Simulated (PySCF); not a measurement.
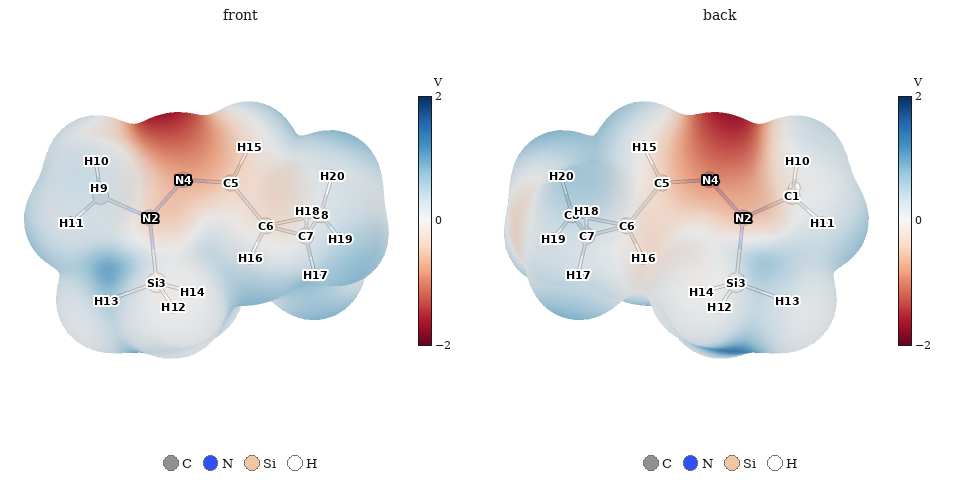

*C5H12N2Si (SMILES CN([SiH3])/N=C\C1CC1). The electrostatic potential painted on the density surface at 0.002 e/bohr³, seen from the front and from behind; red is negative and blue positive.*

Geometry: GFN2-xTB.

Level of theory: PySCF 2.14.0, PBE0/pcSseg-1, SCF density, gas phase, non-relativistic.

```
atom    x (Å)    y (Å)    z (Å)
   C  -2.4950  -1.7916   0.2373
   N  -1.4831  -0.7657   0.0626
  Si  -1.7398   0.5342  -1.0638
   N  -0.4633  -1.0050   0.9146
   C   0.7019  -0.5107   0.8821
   C   1.3662   0.4024  -0.0645
   C   2.0404   1.6449   0.4642
   C   2.8670   0.5055  -0.0315
   H  -2.2343  -2.6900  -0.3293
   H  -2.5492  -2.0547   1.2935
   H  -3.4624  -1.4306  -0.1012
   H  -1.1526   0.2554  -2.3833
   H  -3.1916   0.6319  -1.1978
   H  -1.1908   1.7576  -0.4854
   H   1.3176  -0.8429   1.7123
   H   0.8968   0.4814  -1.0363
   H   1.9820   2.5456  -0.1279
   H   1.9992   1.8200   1.5289
   H   3.3867   0.6153  -0.9713
   H   3.3994  -0.0923   0.6938
```

### Describe the electrostatic potential map.

The most negative region (about −1.6 V) lies over N4, the most positive (about +1.3 V) over Si3. N4 is a likely acceptor of a hydrogen bond.

Time and hardware: the PBE0/pcSseg-1 NMR shielding run behind this (20 atoms in its input) needed 73 s on one thread of Arm Neoverse V1, with a peak memory of 0.92 GiB. The host was shared, so the time is rough.
